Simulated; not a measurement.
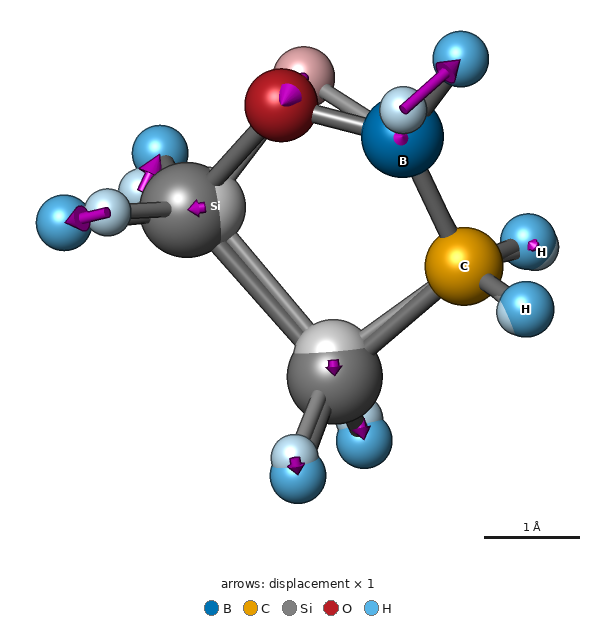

A relaxation of CH7BOSi2 (coarse preliminary run). The starting structure is drawn faded, the final one solid; purple arrows show the displacements, at their true length. The two geometries are superimposed by the best rigid fit.

A ball-and-stick model, seen at a tilt.

The start comes from a force field.

Level of theory: RKS PBE-D4/def2-SVP. (force threshold 0.03 eV/Å; at most 200 steps)

**What did the optimiser do to the structure, and how much energy did it gain?**

The largest move after the best rigid fit is that of an H atom, 0.91 Å. By element the largest moves are H 0.91 Å, O 0.71 Å, Si 0.20 Å, B 0.13 Å, C 0.07 Å. Near-neighbour distances that change, for instance: Si–Si 2.110 → 2.357 Å, B–O 1.462 → 1.367 Å, C–Si 1.838 → 1.909 Å, H–Si 1.450 → 1.505 Å. Bond angles that change, for instance: B–O–Si 99.5° → 120.9°, B–C–Si 101.6° → 109.7°, Si–Si–H 111.2° → 119.0°. Among other motions, torsion angles change about B–O by about 55°, B–C by about 40°, O–Si by about 35°. Over 9 geometry steps the energy falls by 121.7 kJ/mol. The largest force component goes from 3.6 to 0.023 eV/Å.

The run behind this (12 atoms in its input) took 13 s of wall time on 4 threads of Arm Neoverse V2. Command: `dft run in.yaml --threads 4 --pin off --events-out ev --progress --plain --max-ram 10444MiB`. The host was shared with other jobs. The program was a development build.
